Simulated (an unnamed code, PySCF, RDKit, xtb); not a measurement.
**Which structure has the formula C2H4Cl?**

Only the formula C2H4Cl is given (odd number of electrons). Aim: find the structure of lowest free energy at 600 K, then its properties.

The funnel: GFN2-xTB relaxations, single points with a density functional, relaxations at PBE0-D3(BJ)/pcseg-1, harmonic vibrations, and a last energy at a higher level. All values are calculated.

3 further runs of the same task are left out: 3 set aside as unsound or not needed.

**1. Drawing up candidates**

A program enumerates the bonding patterns with one Lewis structure each (two rings at most, one unusual centre or charged pair), with their diastereomers. O–O, O–halogen and N–halogen bonds and N–N–N chains are not drawn. That gives 2 candidates.

```csv
label,SMILES,spin
c848,C[CH]Cl,doublet
c988,[CH2]CCl,doublet
```

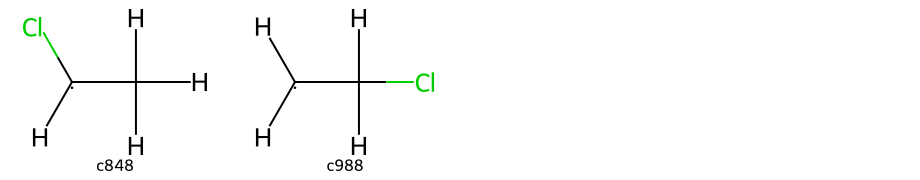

Structural formulas of the candidates.

Candidates are built by distance geometry, with a force field where one applies, in up to four conformers (letters a to d). 5 starts with atoms placed at random are added, to find patterns that the rules miss.

**2. First filter: tight binding**

All 7 starts are relaxed the same way. One of them, c851 (atoms placed at random), in full:

File start.xyz:

```xyz
7
c851
C      0.690010     0.497920    -0.971320
C     -1.589980    -1.425040     0.908450
Cl    -1.104410    -0.207220    -1.156020
H     -0.496630    -1.367730    -0.129020
H      1.374430     0.553340    -0.343920
H      0.383860    -0.528840    -0.421660
H     -2.119500    -0.874860    -0.145520
```

Started as:

```
$ xtb start.xyz --gfn 2 --opt --uhf 1
```

Log, cut to the lines that bear on the results:

```text
* xtb version 6.7.1
[...]
          :  # basis functions                  22          :
[...]
          :  # electrons                        19          :
[...]
          :  Hamiltonian                  GFN2-xTB          :
[...]
          :  net charge                          0          :
          :  unpaired electrons                  1          :
[...]
   *** convergence criteria satisfied after 27 iterations ***
[...]
   *** GEOMETRY OPTIMIZATION CONVERGED AFTER 33 ITERATIONS ***
[...]
   *** convergence criteria satisfied after 3 iterations ***
[...]
         ::                     SUMMARY                     ::
         :::::::::::::::::::::::::::::::::::::::::::::::::::::
         :: total energy             -10.662409493688 Eh    ::
         :: gradient norm              0.000444840251 Eh/a0 ::
         :: HOMO-LUMO gap              4.353879591687 eV    ::
         ::.................................................::
         :: SCC energy               -10.747166384841 Eh    ::
         :: -> isotropic ES            0.005212238384 Eh    ::
         :: -> anisotropic ES          0.002756702603 Eh    ::
         :: -> anisotropic XC          0.005800240916 Eh    ::
         :: -> dispersion             -0.003079775583 Eh    ::
         :: repulsion energy           0.084756891154 Eh    ::
         :: add. restraining           0.000000000000 Eh    ::
         :: total charge               0.000000000000 e     ::
         :::::::::::::::::::::::::::::::::::::::::::::::::::::
[...]
        10        1.0000           -0.3209379              -8.7332 (HOMO)
        11                         -0.1609358              -4.3793 (LUMO)
[...]
     #   Z          covCN         q      C6AA      α(0)
     1   6 C        2.742    -0.156    32.005     9.263
     2   6 C        2.742    -0.156    32.011     9.264
     3  17 Cl       1.784     0.195    93.569    14.799
     4   1 H        0.926     0.030     2.588     2.516
     5   1 H        0.926     0.029     2.603     2.523
     6   1 H        0.926     0.030     2.587     2.515
     7   1 H        0.926     0.029     2.605     2.524
[...]
     #   Z sym  total        # sym  WBO       # sym  WBO       # sym  WBO
 ---------------------------------------------------------------------------
     1   6 C    3.325 --     5 H    0.982     6 H    0.980     3 Cl   0.960
                             2 C    0.385
     2   6 C    3.323 --     7 H    0.982     4 H    0.980     3 Cl   0.958
                             1 C    0.385
     3  17 Cl   1.949 --     1 C    0.960     2 C    0.958
     4   1 H    0.999 --     2 C    0.980
     5   1 H    0.999 --     1 C    0.982
     6   1 H    0.999 --     1 C    0.980
     7   1 H    0.999 --     2 C    0.982
 ---------------------------------------------------------------------------
[...]
molecular dipole:
                 x           y           z       tot (Debye)
 q only:       -0.137       0.201      -0.053
   full:        0.034      -0.050       0.010       0.156
molecular quadrupole (traceless):
[...]
          | TOTAL ENERGY              -10.662409493688 Eh   |
          | GRADIENT NORM               0.000444840251 Eh/α |
          | HOMO-LUMO GAP               4.353879591687 eV   |
           -------------------------------------------------
[...]
```

**3. What the search left**

7 of the 7 relaxations converged; 1 ended on a minimum already found. 6 distinct structures remain:

```csv
label,start,SMILES after,spin,energy (kcal/mol),note
c848a,drawn,C[CH]Cl,doublet,0.0,
c988a,drawn,[CH2]CCl,doublet,7.4,
c396,random,[CH2][CH2].[Cl] ‡,doublet,17.0,fell apart
c581,random,[CH2][CH][Cl].[H] ‡,doublet,45.2,fell apart
c851,random,[CH2][Cl][CH2] ‡,doublet,82.3,
c476,random,[C][CH].[ClH].[H][H] ‡,doublet,107.6,fell apart
```

‡ marks the bonded skeleton alone, with all bonds drawn single: no Lewis structure was assigned that passes a check against the bond lengths.

GFN2-xTB has no spin polarisation, so it can't rank spin states and is rough for open shells.

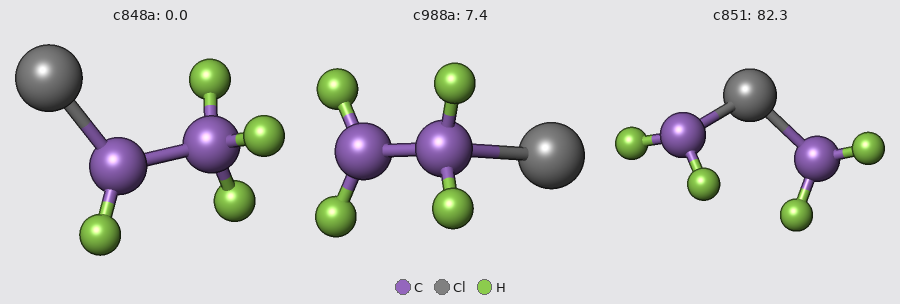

The 3 lowest minima that did not fall apart, with their GFN2-xTB energies in kcal/mol.

**4. Screening with a density functional**

A choice of the minima (the low ones first, few conformers of a pattern, up to a cap) and the lowest that fell apart get a single point at r2SCAN-D4/def2-SVP on the tight-binding geometry, and one at HF/STO-3G for comparison. The first, c848a:

File input.yaml:

```yaml
crystal:
  periodic: [false, false, false]
  atoms:
    - {symbol: C, position_ang: [-1.450158, 2.000529, -1.631231]}
    - {symbol: C, position_ang: [-0.329774, 1.449355, -0.844939]}
    - {symbol: Cl, position_ang: [1.059101, 2.391122, -0.591514]}
    - {symbol: H, position_ang: [-1.289116, 1.890461, -2.711562]}
    - {symbol: H, position_ang: [-2.368535, 1.471509, -1.381649]}
    - {symbol: H, position_ang: [-1.578971, 3.062793, -1.428783]}
    - {symbol: H, position_ang: [-0.208467, 0.393066, -0.687859]}
basis:
  gaussian:
    orbitals: def2-SVP
total_charge: 0
magnetization:
  spin_polarized: true
  initial_magnetization: 1
hamiltonian:
  xc: {name: r2SCAN}
  dispersion: d4
scf:
  lower_state_search: off
```

Started as:

```
$ dft run input.yaml --threads 1 --pin off --max-ram 2610MiB --events-out events.jsonl --progress --plain --runs-dir runs
```

Log, cut to the lines that bear on the results:

```text
Warning: RAYON_NUM_THREADS=1 ignored (pool sized by the plan → 1); use --threads N
Functional definition: r2SCAN
  name "r2SCAN"
[...]
743 factors; their error is unknown
[...]
mean field -14652.79026758 eV, -538.4801103156 hartree, gradient 6.6e-6 eV, S^2 0.756065; 0 other end points of the search recorded, 0 dependent functions left out
reference -14652.79027523 eV, -538.4801105968 hartree; 17, 16 occupied and 49, 50 virtual orbitals, 743 factors
Total energy: -14652.81416369 eV, -538.4809884814 hartree
Checks for a lower state left out: stability, starts, cluster_reference, orbital_swaps, neighbouring_geometries, increment
```

It took 4.8 s on 1 thread of Intel Xeon at 2.50GHz (Skylake/Cascade Lake), shared host.

Relative energies in kcal/mol, each column from its lowest structure that stays in one piece:

```csv
label,SMILES,spin,GFN2-xTB,HF/STO-3G,r2SCAN-D4/def2-SVP
c848a,C[CH]Cl,doublet,0.0,0.0,0.0
c988a,[CH2]CCl,doublet,7.4,5.0,5.6
c396,[CH2][CH2].[Cl] ‡,doublet,17.0,38.1,29.1
c851,[CH2][Cl][CH2] ‡,doublet,82.3,188.1,106.8
```

‡ marks the bonded skeleton alone, with all bonds drawn single: no Lewis structure was assigned that passes a check against the bond lengths.

**5. Relaxing the best candidates**

3 candidates are relaxed at PBE0-D3(BJ)/pcseg-1 (chosen among the lowest in one piece). The first, c848a:

Changes to input.yaml since step 4:

```diff
@@ -12,4 +12,3 @@
   gaussian:
-    orbitals: def2-SVP
-total_charge: 0
+    orbitals: pcseg-1.json
 magnetization:
@@ -18,5 +17,5 @@
 hamiltonian:
-  xc: {name: r2SCAN}
-  dispersion: d4
-scf:
-  lower_state_search: off
+  xc: {name: PBE0}
+  dispersion: d3bj
+relax:
+  f_tol: 0.003
```

The basis set pcseg-1 is read from a file made from the Basis Set Exchange's data (not shown).

Started as:

```
$ dft run input.yaml --threads 1 --pin off --max-ram 2610MiB --events-out events.jsonl --progress --plain --runs-dir runs
```

Log, cut to the lines that bear on the results:

```text
Warning: RAYON_NUM_THREADS=1 ignored (pool sized by the plan → 1); use --threads N
[...]
Functional definition: PBE0
  name "PBE0"
[...]
740 factors; integrals over basis functions are off by at most 3.8e-4 eV
[...]
mean field -14652.71184646 eV, -538.4772283924 hartree, gradient 2.2e-5 eV, S^2 0.754453; 0 other end points of the search recorded, 0 dependent functions left out
[...]
reference -14652.71186813 eV, -538.4772291891 hartree; 17, 16 occupied and 49, 50 virtual orbitals, 740 factors
relax step   1: F+E_penalty+E_count = -14652.80811625 eV  Δ(F+E_penalty+E_count) = +0.000e0 eV  max|allowed force component| = 5.536e-1 eV/Å  Δτ_max = 0.0000 Å  (29 SCF iters, accepted)
[...]
relax step   7: F+E_penalty+E_count = -14652.82918206 eV  Δ(F+E_penalty+E_count) = -5.879e-4 eV  max|allowed force component| = 1.340e-2 eV/Å  Δτ_max = 0.0087 Å  (25 SCF iters, accepted)
[...]
mean field -14652.73325758 eV, -538.4780152368 hartree, gradient 1.9e-5 eV, S^2 0.754631; 1 other end points of the search recorded, 0 dependent functions left out
[...]
reference -14652.73327936 eV, -538.4780160372 hartree; 17, 16 occupied and 49, 50 virtual orbitals, 740 factors
Total energy: -14652.82921851 eV, -538.4815417360 hartree
Atom 0 at    -1.450059     2.003875    -1.633997 Å, force     0.001304    -0.000460     0.000070 eV/Å
Atom 1 at    -0.338717     1.458205    -0.833719 Å, force    -0.000340     0.000430     0.000172 eV/Å
Atom 2 at     1.134812     2.338339    -0.724181 Å, force    -0.000247    -0.000255    -0.000520 eV/Å
Atom 3 at    -1.227339     2.001953    -2.714620 Å, force     0.000096     0.000401     0.000219 eV/Å
Atom 4 at    -2.350832     1.399255    -1.478085 Å, force    -0.000585     0.000313    -0.000267 eV/Å
Atom 5 at    -1.676349     3.041623    -1.354889 Å, force    -0.000276    -0.000692     0.000171 eV/Å
Atom 6 at    -0.257436     0.415586    -0.538047 Å, force     0.000047     0.000264     0.000155 eV/Å
Dipole moment:    -0.297594    -0.136750    -0.117360 e Å
```

Run time: 57 s. Hardware: 1 thread of Intel Xeon at 2.50GHz (Skylake/Cascade Lake), shared host.

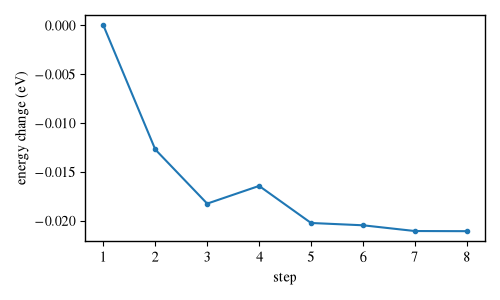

Energy along the run, all evaluated steps.

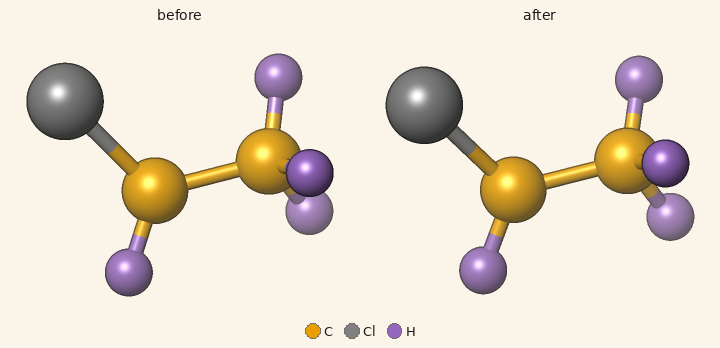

Before and after, at one scale.

After the run. Bond lengths: C1–C2 1.474 Å, C2–Cl3 1.720 Å, C1–H4 1.103 Å, C1–H5 1.096 Å, C1–H6 1.098 Å, C2–H7 1.087 Å. Angles: C1–C2–Cl3 119.4°, C1–C2–H7 124.0°, Cl3–C2–H7 114.2°, C2–C1–H4 112.3°, C2–C1–H5 109.8°, C2–C1–H6 111.5°, H4–C1–H5 107.7°, H4–C1–H6 107.0°, H5–C1–H6 108.4°.

**6. After refinement**

```csv
label,spin,r2SCAN-D4/def2-SVP (kcal/mol),"PBE0-D3(BJ)/pcseg-1, relaxed (kcal/mol)",time
c848a,doublet,0.0,0.0,57 s
c988a,doublet,5.6,4.5,56 s
c851,doublet,106.8,102.1,62 s
```

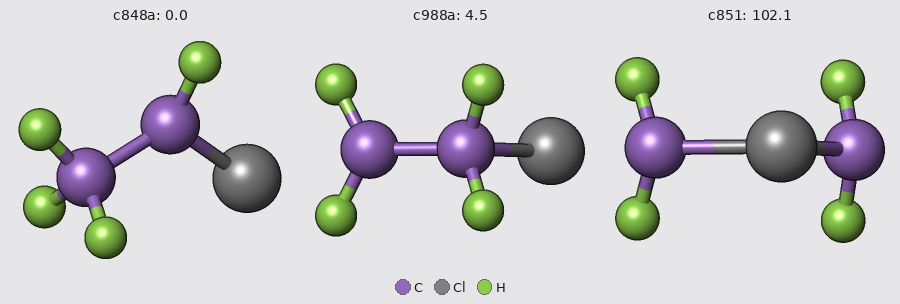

The relaxed structures, with energies at PBE0-D3(BJ)/pcseg-1 in kcal/mol.

**7. Harmonic analysis of the finalists**

The lowest few in one piece go on as finalists. Harmonic vibrations at PBE0-D3(BJ)/pcseg-1 test each finalist and give the zero-point energy and the thermal terms. The first, c848a:

File input.yaml:

```yaml
crystal:
  periodic: [false, false, false]
  atoms:
    - {symbol: C, position_ang: [-1.450059, 2.003875, -1.633997]}
    - {symbol: C, position_ang: [-0.338717, 1.458205, -0.833719]}
    - {symbol: Cl, position_ang: [1.134812, 2.338339, -0.724181]}
    - {symbol: H, position_ang: [-1.227339, 2.001953, -2.714620]}
    - {symbol: H, position_ang: [-2.350832, 1.399255, -1.478085]}
    - {symbol: H, position_ang: [-1.676349, 3.041623, -1.354889]}
    - {symbol: H, position_ang: [-0.257436, 0.415586, -0.538047]}
basis:
  gaussian: {orbitals: pcseg-1.json}
scf: {lower_state_search: "off"}
phonons: {}
magnetization: {spin_polarized: true, initial_magnetization: 1}
hamiltonian: {xc: pbe0, dispersion: d3bj}
```

The basis set pcseg-1 is read from a file made from the Basis Set Exchange's data (not shown).

Started as:

```
$ dft run input.yaml --threads 1 --pin off --max-ram 2610MiB --events-out events.jsonl --progress --plain --runs-dir runs
```

Log, cut to the lines that bear on the results:

```text
Warning: RAYON_NUM_THREADS=1 ignored (pool sized by the plan → 1); use --threads N
Functional definition: PBE0
  name "PBE0"
[...]
740 factors; integrals over basis functions are off by at most 3.9e-4 eV
[...]
mean field -14652.73326617 eV, -538.4780155523 hartree, gradient 4.1e-6 eV, S^2 0.754631; 0 other end points of the search recorded, 0 dependent functions left out
[...]
reference -14652.73328801 eV, -538.4780163551 hartree; 17, 16 occupied and 49, 50 virtual orbitals, 740 factors
[...]
740 factors; integrals over basis functions are off by at most 3.9e-4 eV
mean field -14652.73309895 eV, -538.4780094072 hartree, gradient 2.1e-6 eV, S^2 0.754625; 0 other end points of the search recorded, 0 dependent functions left out
[...]
reference -14652.73312079 eV, -538.4780102098 hartree; 17, 16 occupied and 49, 50 virtual orbitals, 740 factors
[...]
740 factors; integrals over basis functions are off by at most 3.9e-4 eV
[...]
Total energy: -14652.82922717 eV, -538.4815420541 hartree
Atom 0 at    -1.450059     2.003875    -1.633997 Å, force     0.001327    -0.000496     0.000080 eV/Å
Atom 1 at    -0.338717     1.458205    -0.833719 Å, force    -0.000245     0.000434     0.000208 eV/Å
Atom 2 at     1.134812     2.338339    -0.724181 Å, force    -0.000279    -0.000301    -0.000529 eV/Å
Atom 3 at    -1.227339     2.001953    -2.714620 Å, force     0.000084     0.000427     0.000220 eV/Å
Atom 4 at    -2.350832     1.399255    -1.478085 Å, force    -0.000582     0.000308    -0.000274 eV/Å
Atom 5 at    -1.676349     3.041623    -1.354889 Å, force    -0.000338    -0.000640     0.000141 eV/Å
Atom 6 at    -0.257436     0.415586    -0.538047 Å, force     0.000033     0.000268     0.000154 eV/Å
Dipole moment:    -0.297595    -0.136752    -0.117360 e Å
Vibrations: 149.50 309.74 373.92 748.30 993.26 1045.29 1139.37 1300.49 1403.38 1450.70 1468.44 3015.90 3103.22 3160.86 3251.89 cm⁻¹, zero-point energy 1.420503 eV
Checks for a lower state left out: stability, starts, cluster_reference, orbital_swaps, neighbouring_geometries, increment
```

Wall time 2.8 min (1 thread of Intel Xeon at 2.50GHz (Skylake/Cascade Lake), shared host).

**8. Thermal terms of the finalists**

At 600 K and 1 atm, ideal gas, rigid rotor and harmonic oscillator:

```csv
label,SMILES,spin,point group,lowest mode (cm⁻¹),zero-point (kcal/mol),G − E (kcal/mol)
c848a,C[CH]Cl,doublet,C1,150,32.8,-7.9
c988a,[CH2]CCl,doublet,Cs,222,32.9,-6.6
c851,[CH2][Cl][CH2] ‡,doublet,C2v,243,30.5,-8.9
```

Chiral structures get −RT ln 2 for their mirror image.

‡ marks the bonded skeleton alone, with all bonds drawn single: no Lewis structure was assigned that passes a check against the bond lengths.

**9. Last filter: a higher level**

Single points at CCSD(T)/def2-SVP + MP2/def2-TZVPP - MP2/def2-SVP on the refined geometries decide the order.

c848a, CCSD(T)/def2-SVP:

File input.yaml:

```yaml
crystal:
  periodic: [false, false, false]
  atoms:
    - symbol: C
      position_ang: [-1.450059, 2.003875, -1.633997]
    - symbol: C
      position_ang: [-0.338717, 1.458205, -0.833719]
    - symbol: Cl
      position_ang: [1.134812, 2.338339, -0.724181]
    - symbol: H
      position_ang: [-1.227339, 2.001953, -2.714620]
    - symbol: H
      position_ang: [-2.350832, 1.399255, -1.478085]
    - symbol: H
      position_ang: [-1.676349, 3.041623, -1.354889]
    - symbol: H
      position_ang: [-0.257436, 0.415586, -0.538047]
basis:
  gaussian:
    orbitals: def2-SVP
magnetization:
  spin_polarized: true
  initial_magnetization: 1
correlation:
  method: ccsd_t
  frozen_orbitals: {H: 0, C: 1, Cl: 5}
scf:
  omitted_lower_state_checks: [cluster_reference]
```

Started as:

```
$ dft run input.yaml --threads 1 --pin off --max-ram 2610MiB --events-out events.jsonl --progress --plain --runs-dir runs
```

Log, cut to the lines that bear on the results:

```text
Warning: RAYON_NUM_THREADS=1 ignored (pool sized by the plan → 1); use --threads N
Functional definition: HF
  name "HF"
[...]
662 factors; integrals over basis functions are off by at most 1.3e-3 eV
[...]
mean field -14621.14760868 eV, -537.3172640491 hartree, gradient 2.4e-6 eV, S^2 0.765454; 0 other end points of the search recorded, 0 dependent functions left out
7 core orbitals not correlated: weight in the atoms' cores, before any rotation towards them, 1.000 or more for the frozen orbitals, at most 0.000 for the correlated occupied ones
reference -14621.14760868 eV, -537.3172640491 hartree; 10, 9 occupied and 49, 50 virtual orbitals, 662 factors
second order -10.75037446 eV of doubles, -0.00000000 eV of singles
cycle   1  -11.53814392 eV  change   -7.9e-1 eV  update   7.0e-2
[...]
cycle  10  -11.89785890 eV  change    3.1e-7 eV  update   1.1e-5
perturbative correction -0.30793602 eV, -0.0113164401 hartree
Total energy: -14633.35340360 eV, -537.7658187391 hartree
Checks for a lower state left out: cluster_reference
```

Run time: 11 s. Hardware: 1 thread of Intel Xeon at 2.50GHz (Skylake/Cascade Lake), shared host.

**10. c848a at MP2/def2-TZVPP**

Changes to input.yaml since step 9:

```diff
@@ -18,11 +18,4 @@
 basis:
-  gaussian:
-    orbitals: def2-SVP
-magnetization:
-  spin_polarized: true
-  initial_magnetization: 1
-correlation:
-  method: ccsd_t
-  frozen_orbitals: {H: 0, C: 1, Cl: 5}
-scf:
-  omitted_lower_state_checks: [cluster_reference]
+  gaussian: {orbitals: def2-TZVPP}
+magnetization: {spin_polarized: true, initial_magnetization: 1}
+correlation: {method: mp2, frozen_orbitals: {H: 0, C: 1, Cl: 5}}
```

Started as:

```
$ dft run input.yaml --threads 1 --pin off --max-ram 2610MiB --events-out events.jsonl --progress --plain --runs-dir runs
```

Log:

```text
Warning: RAYON_NUM_THREADS=1 ignored (pool sized by the plan → 1); use --threads N
Functional definition: HF
  name "HF"
  exchange = exact_x
  correlation = 0
933 factors; integrals over basis functions are off by at most 1.0e-3 eV
mean field evaluation 1: about -14625.9338 eV, gradient 1.7e1 eV
mean field evaluation 2: about -14625.9375 eV, gradient 1.7e1 eV
mean field evaluation 4: about -14627.7859 eV, gradient 2.4e0 eV
mean field evaluation 8: about -14627.8642 eV, gradient 1.9e-1 eV
mean field -14627.86507937 eV, -537.5641265437 hartree, gradient 2.7e-6 eV, S^2 0.767654; 0 other end points of the search recorded, 0 dependent functions left out
7 core orbitals not correlated: weight in the atoms' cores, before any rotation towards them, 1.000 or more for the frozen orbitals, at most 0.000 for the correlated occupied ones
reference -14627.86507937 eV, -537.5641265437 hartree; 10, 9 occupied and 143, 144 virtual orbitals, 933 factors
second order -13.87745363 eV of doubles, -0.00000000 eV of singles
Total energy: -14641.74253300 eV, -538.0741135582 hartree
```

Wall time 8.4 s (1 thread of Intel Xeon at 2.50GHz (Skylake/Cascade Lake), shared host).

**11. c988a at CCSD(T)/def2-SVP**

File input.yaml:

```yaml
crystal:
  periodic: [false, false, false]
  atoms:
    - symbol: C
      position_ang: [-1.378622, 1.465917, -2.015512]
    - symbol: C
      position_ang: [-0.711362, 1.832934, -0.771596]
    - symbol: Cl
      position_ang: [0.661976, 3.028572, -1.091153]
    - symbol: H
      position_ang: [-0.968458, 0.680390, -2.647303]
    - symbol: H
      position_ang: [-2.157111, 2.103793, -2.429653]
    - symbol: H
      position_ang: [-1.365976, 2.352377, -0.067482]
    - symbol: H
      position_ang: [-0.226781, 0.988106, -0.276057]
basis:
  gaussian: {orbitals: def2-SVP}
magnetization: {spin_polarized: true, initial_magnetization: 1}
correlation: {method: ccsd_t, frozen_orbitals: {H: 0, C: 1, Cl: 5}}
scf: {omitted_lower_state_checks: [cluster_reference]}
```

Started as:

```
$ dft run input.yaml --threads 1 --pin off --max-ram 2610MiB --events-out events.jsonl --progress --plain --runs-dir runs
```

Log, cut to the lines that bear on the results:

```text
Warning: RAYON_NUM_THREADS=1 ignored (pool sized by the plan → 1); use --threads N
Functional definition: HF
  name "HF"
[...]
662 factors; integrals over basis functions are off by at most 1.0e-3 eV
[...]
mean field -14621.02524279 eV, -537.3127671855 hartree, gradient 2.1e-6 eV, S^2 0.767560; 0 other end points of the search recorded, 0 dependent functions left out
7 core orbitals not correlated: weight in the atoms' cores, before any rotation towards them, 1.000 or more for the frozen orbitals, at most 0.000 for the correlated occupied ones
reference -14621.02524279 eV, -537.3127671855 hartree; 10, 9 occupied and 49, 50 virtual orbitals, 662 factors
second order -10.63988921 eV of doubles, -0.00000000 eV of singles
cycle   1  -11.44480235 eV  change   -8.0e-1 eV  update   6.8e-2
[...]
cycle  10  -11.80239583 eV  change    3.2e-6 eV  update   1.9e-5
perturbative correction -0.30145828 eV, -0.0110783876 hartree
Total energy: -14633.12909690 eV, -537.7575756199 hartree
Checks for a lower state left out: cluster_reference
```

Wall time 11 s (1 thread of Intel Xeon at 2.50GHz (Skylake/Cascade Lake), shared host).

[end of part 1 of 2]
